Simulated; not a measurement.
# Bands of 1T-VSSe 3 layers along high-symmetry lines by spin

1T-VSSe 3 layers; a = 3.329 Å in the plane. Computed with LDA+U (a plane-wave cutoff of 420 eV and 18 × 18 × 1 k-points). The cell of 9 atoms carries a moment of 4.17 μB. Zero is the Fermi level, the same for both spins.

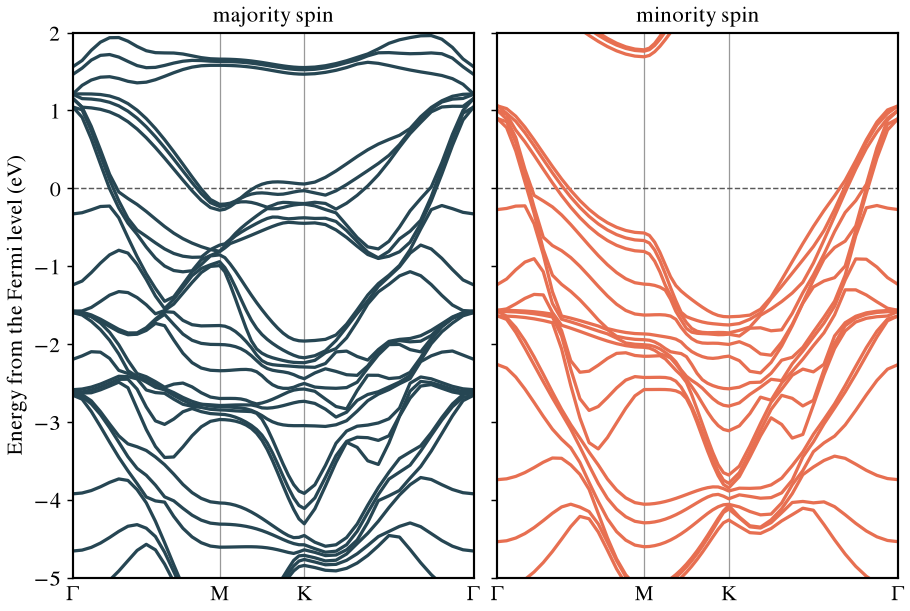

Six majority bands cross the Fermi level. Six minority bands cross the Fermi level. The bands are those of this one magnetic state; whether another order of the moments lies lower isn't tested here. Spin–orbit coupling isn't included.

The run (SCF, bands and DOS, LDA+U, spin-polarised, VSeS, 9 atoms, k-mesh 18×18×1, cutoff 420 eV) took 12 min on 8 threads of Arm Neoverse V2, shared host.
